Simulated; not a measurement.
C₂H₉NSi: several calculations on one system

Part 1: Relaxation

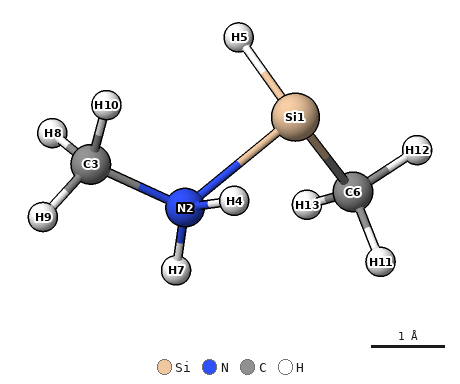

This is the input geometry for a relaxation of C2H9NSi (started from a transition state, displaced along its imaginary mode). Style: ball-and-stick. Shown at a tilt.

Computed with RKS PBE0-D4/def2-TZVP.

Input file:
```yaml
crystal:
  periodic: [false, false, false]
  atoms:
    - {symbol: Si, position_ang: [-0.620352, 0.301067, 1.087213]}
    - {symbol: N, position_ang: [0.853080, 0.140588, -0.266259]}
    - {symbol: C, position_ang: [1.761943, -1.005276, -0.162269]}
    - {symbol: H, position_ang: [1.032880, 0.829334, 0.442528]}
    - {symbol: H, position_ang: [-0.949178, -1.166450, 1.266164]}
    - {symbol: C, position_ang: [-1.957689, 0.984794, -0.052858]}
    - {symbol: H, position_ang: [0.652769, 0.372568, -1.253785]}
    - {symbol: H, position_ang: [1.298668, -1.948764, -0.468573]}
    - {symbol: H, position_ang: [2.674818, -0.855580, -0.744526]}
    - {symbol: H, position_ang: [2.022413, -1.095750, 0.888998]}
    - {symbol: H, position_ang: [-1.683895, 1.969675, -0.452147]}
    - {symbol: H, position_ang: [-2.833033, 1.145520, 0.589340]}
    - {symbol: H, position_ang: [-2.252225, 0.328475, -0.873827]}
basis:
  gaussian: {orbitals: def2-TZVP}
hamiltonian: {xc: pbe0, dispersion: d4}
relax: {f_tol: 0.005, max_steps: 200}
```

Run as
```bash
dft run in.yaml --threads 4 --pin off --events-out ev --progress --plain --max-ram 9574MiB
```

Q: What does the optimiser find from here?

A: After 15 accepted moves (16 points after the start) the energy has fallen by 0.825 eV. The largest force component goes from 2.1 to 0.004 eV/Å. The line search rejected the trial step at point 5 of the run, counted from 0. H4 moves most after the best rigid fit: 0.76 Å. By element the largest moves are H 0.76 Å, Si 0.28 Å, C 0.18 Å, N 0.15 Å. Some distances before and after: Si1–H4 1.851 → 2.509 Å, Si1–C6 1.886 → 1.928 Å, Si1–H5 1.515 → 1.533 Å, N2–H7 1.034 → 1.016 Å. Among the angles between lasting bonds that change: Si1–N2–H4 66.5° → 107.1°, H4–N2–H7 123.7° → 106.9°, N2–Si1–H5 99.3° → 87.9°. Among other motions, groups turn about Si1–N2 by about 40°.

History of the run:

| step | E − E(0), eV | largest force component, eV/Å | note |
| --- | --- | --- | --- |
| 0 | 0.0000 | 2.0833 |  |
| 1 | -0.3857 | 1.4632 |  |
| 2 | -0.6066 | 1.4395 |  |
| 3 | -0.7070 | 1.6188 |  |
| 4 | -0.7798 | 0.3336 |  |
| 5 | -0.7014 | 0.8424 | rejected |
| 6 | -0.8088 | 0.0755 |  |
| 7 | -0.8131 | 0.1255 |  |
| 8 | -0.8177 | 0.1222 |  |
| 9 | -0.8205 | 0.1154 |  |
| 10 | -0.8228 | 0.0785 |  |
| 11 | -0.8242 | 0.0592 |  |
| 12 | -0.8246 | 0.0726 |  |
| 13 | -0.8250 | 0.0453 |  |
| 14 | -0.8252 | 0.0140 |  |
| 15 | -0.8252 | 0.0096 |  |
| 16 | -0.8252 | 0.0040 |  |

Final geometry:

```xyz
13

Si   -0.6795    0.0403    1.1623
N     0.7451    0.0389   -0.2631
C     1.8117   -0.9367   -0.0058
H     1.1307    0.9773   -0.3002
H    -1.1066   -1.3428    0.6568
C    -1.8911    1.0657    0.0677
H     0.3075   -0.1356   -1.1633
H     1.3711   -1.9328    0.0032
H     2.6002   -0.8896   -0.7594
H     2.2279   -0.7389    0.9816
H    -1.6365    2.1304    0.0696
H    -2.8848    0.9899    0.5227
H    -1.9955    0.7340   -0.9720
```

After the run, drawn alike:

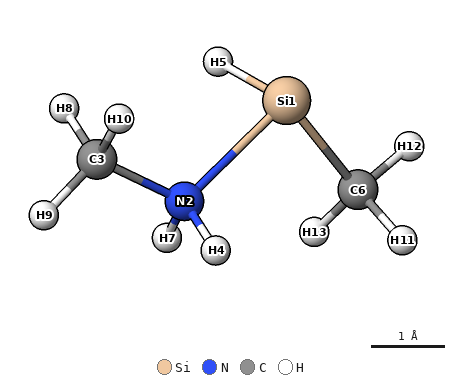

Part 2: Relaxation

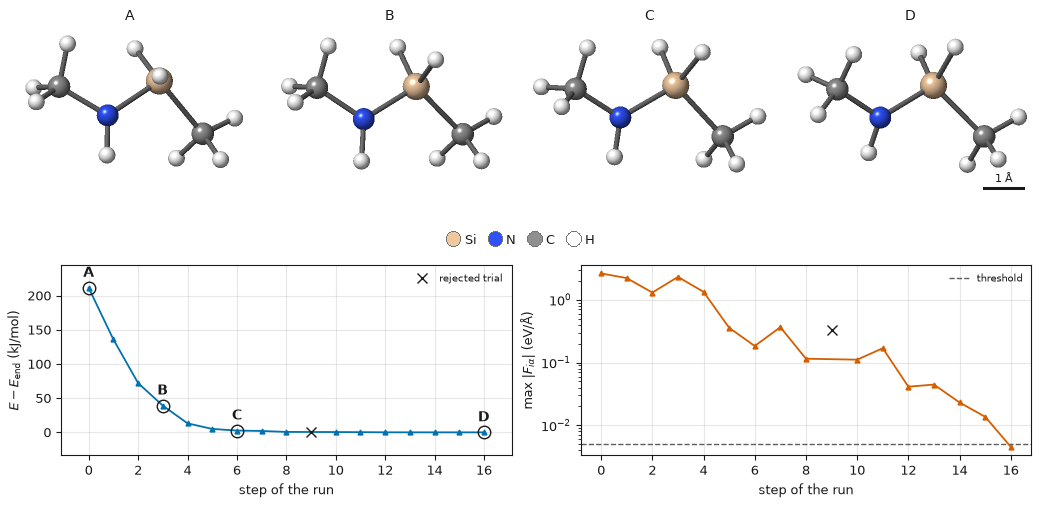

Frames of a relaxation of C₂H₉NSi (started from a transition state, displaced along its imaginary mode), marked on the history of the run. Style: ball-and-stick. Shown at a tilt.

The calculation used RKS PBE0-D4/def2-TZVP. (force threshold 0.005 eV/Å; at most 200 steps)

What happens along the run?

Answer. The atom that moves furthest after the best rigid fit is an H atom (1.04 Å). By element the largest moves are H 1.04 Å, N 0.34 Å, Si 0.24 Å, C 0.20 Å. Some distances before and after: N–Si 1.778 → 1.720 Å, C–Si 1.895 → 1.865 Å, H–Si 1.525 → 1.499 Å, C–N 1.427 → 1.447 Å. Among the angles between lasting bonds that change: N–Si–H 63.7° → 106.9°, H–Si–H 135.2° → 106.2°, H–Si–C 118.9° → 112.0°. Among other motions, groups turn about N–Si by about 40°. The energy falls by 211.4 kJ/mol in 15 accepted moves (16 points after the start). Largest force component: 2.6 eV/Å at the start, 0.0046 eV/Å at the end. The line search rejected the trial step at point 9 of the run, counted from 0. From step 0 to 3: an H atom moves most (0.59 Å), energy −172.3 kJ/mol. From step 3 to 6: an H atom moves most (0.44 Å), energy −36.5 kJ/mol. From step 6 to 16: an H atom moves most (0.45 Å), energy −2.63 kJ/mol.

```
step  E − E(0), kJ/mol  largest force component, eV/Å      note
   0              0.00                         2.6264          
   1            -75.48                         2.2137          
   2           -139.29                         1.3022          
   3           -172.25                         2.3127          
   4           -198.19                         1.3360          
   5           -206.36                         0.3581          
   6           -208.74                         0.1837          
   7           -209.36                         0.3664          
   8           -210.73                         0.1153          
   9           -210.57                         0.3279  rejected
  10           -210.94                         0.1112          
  11           -211.09                         0.1694          
  12           -211.30                         0.0413          
  13           -211.34                         0.0446          
  14           -211.36                         0.0232          
  15           -211.36                         0.0137          
  16           -211.37                         0.0046
```

Part 3: Reaction

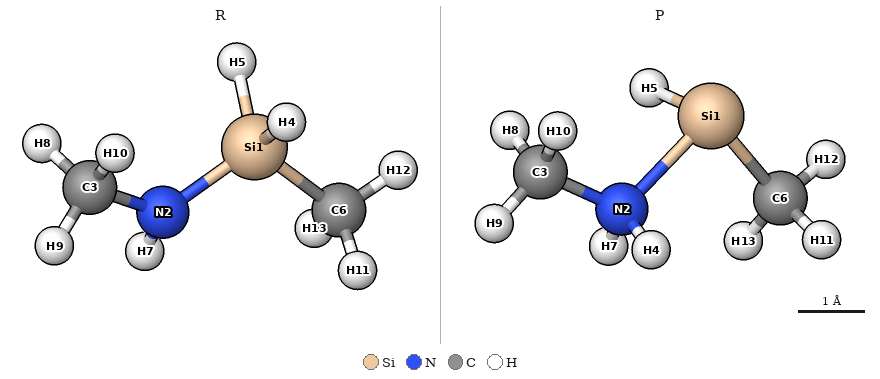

Reactant (R) and product (P) of one elementary step of C2H9NSi. Style: ball-and-stick. Shown at a tilt.

Stationary points at PBE0-D4/def2-TZVP, single-point energies with CCSD(T)/CBS, PBE-D4, PBE0-D4, RPA@PBE, BHLYP-D4, CCSD(T) (def2-TZVPP where no basis is named). The energies are electronic, without zero-point or thermal terms, and both ends are the minima reached downhill from the saddle, with any fragments still in contact. CCSD(T)/CBS stands for a frozen-core estimate: MP2 correlation extrapolated from def2-TZVPP and def2-QZVPP, CCSD(T) minus MP2 from the smaller set.

R:
```xyz
13

Si   -0.5091    0.0775    0.6543
N     0.6565   -0.2748   -0.5599
C     1.9114   -0.9382   -0.2792
H     0.2138    0.7658    1.7611
H    -1.1513   -1.1324    1.2626
C    -1.8458    1.1509   -0.0802
H     0.3151   -0.4494   -1.4923
H     1.8353   -2.0332   -0.2341
H     2.6655   -0.6831   -1.0296
H     2.2937   -0.5980    0.6869
H    -1.4304    2.0821   -0.4709
H    -2.5943    1.3981    0.6766
H    -2.3604    0.6350   -0.8953
```

P:
```xyz
13

Si   -0.6848    0.0235    1.1597
N     0.7463    0.0431   -0.2592
C     1.8125   -0.9350   -0.0108
H     1.1312    0.9824   -0.2814
H    -1.1084   -1.3527    0.6329
C    -1.8923    1.0631    0.0741
H     0.3129   -0.1190   -1.1637
H     1.3728   -1.9315   -0.0176
H     2.6044   -0.8767   -0.7601
H     2.2241   -0.7508    0.9813
H    -1.6386    2.1279    0.0920
H    -2.8880    0.9801    0.5235
H    -1.9918    0.7459   -0.9706
```

Q: Predict the saddle point between them and the barrier.

A: From R over the saddle to P, a bond forms: N2–H4 (2.58 → 1.37 → 1.02 Å). A bond breaks: Si1–H4 (1.49 → 1.62 → 2.51 Å). Bonds that stay but change much: Si1–N2 (1.72 → 1.89 → 2.02 Å). The saddle has one imaginary mode, 1551i cm⁻¹. With CCSD(T)/CBS the barrier is 72.9 kcal/mol from R and 35.0 kcal/mol from P, and P lies 37.9 kcal/mol above R.

```csv
level,barrier from R (kcal/mol),barrier from P (kcal/mol),P less R (kcal/mol)
CCSD(T)/CBS,72.9,35.0,37.9
PBE-D4,62.4,28.2,34.2
PBE0-D4,69.1,32.5,36.6
RPA@PBE,71.4,35.7,35.7
BHLYP-D4,78.8,38.7,40.1
CCSD(T),73.0,36.1,36.9
```

Against CCSD(T)/CBS, CCSD(T) comes closest on the barrier from R (+0.1 kcal/mol) and PBE-D4 misses most (−10.5 kcal/mol). At 1 of the 3 structures the mean-field solution behind CCSD(T) isn't stable (a lower one of broken symmetry exists), so those energies are less reliable.

Saddle geometry:

```xyz
13

Si   -0.5290    0.2732    0.9514
N     0.8260    0.0724   -0.3526
C     1.7549   -1.0203   -0.1829
H     0.9217    0.9458    0.6956
H    -0.9274   -1.1379    1.3017
C    -1.9531    0.9992   -0.0426
H     0.6568    0.3477   -1.3130
H     1.3154   -1.9838   -0.4679
H     2.6763   -0.8649   -0.7488
H     2.0169   -1.0872    0.8799
H    -1.6847    1.9729   -0.4600
H    -2.8255    1.1501    0.5993
H    -2.2481    0.3329   -0.8601
```

The saddle point in the same view, with dashed sticks for the bonds that form or break:

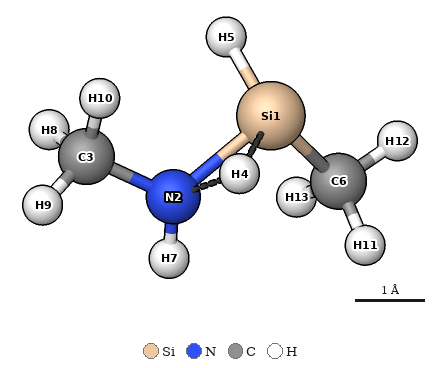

Cost: 20 of the runs behind this (inputs of 13 atoms) needed 1.8 s to 2.3 min of wall time each (median 4.8 s), on 4 threads of Arm Neoverse V2. Of these: PBE-D4/def2-TZVPP (3 runs), 1.8 to 2 s each; BHLYP-D4/def2-TZVPP (3 runs), 2.1 to 2.4 s each; PBE0-D4/def2-TZVPP (3 runs), 2.4 to 2.8 s each; PBE0-D4/def2-TZVP (2 runs), 44 s each; CCSD(T)/def2-TZVPP (3 runs), 1.8 to 2.2 min each; PBE0-D4/def2-TZVP vibrational analysis (3 runs), 2.1 to 2.3 min each. The times give a sense of scale, and aren't a controlled comparison. The hosts were shared with other jobs. The program was a development build.
